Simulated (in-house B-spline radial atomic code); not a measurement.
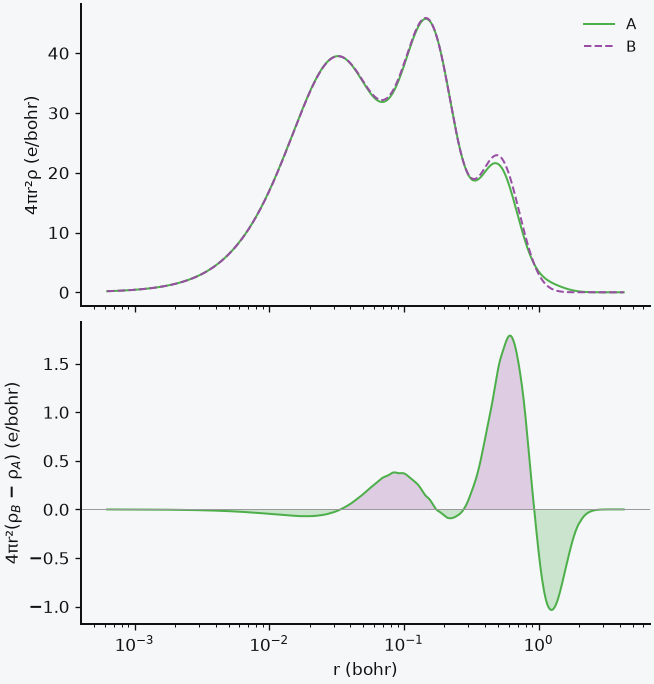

The Ge¹¹⁺ ion was computed in two configurations: [Ar] 3d3 (high spin); [Ne] 3s2 3p5 3d3 4s1 (high spin). Method: scalar-relativistic (spin-free one-electron X2C) LDA (Slater, VWN5), spin-polarised, spherical fractional occupations, Fermi nucleus, basis-set limit; computed with an in-house B-spline radial code. Radial functions and radii carry no picture-change correction.

The plot shows both radial densities and the radial density of run B less that of run A; on the logarithmic r axis, areas aren't charges.

Which run is A and which is B? Where does the charge move?

Answer. A is [Ne] 3s2 3p5 3d3 4s1 (high spin); B is [Ar] 3d3 (high spin). B holds 0.70 electrons more than A where the difference is positive (most at r = 0.61 bohr) and 0.70 electrons fewer where it is negative (most at r = 1.2 bohr), with no net change. The energy of B less that of A is −201.4 eV.

Cost: of two timed runs behind this, the shorter needed 0.19 s of wall time and the longer 0.2 s, on one thread (processor not recorded).
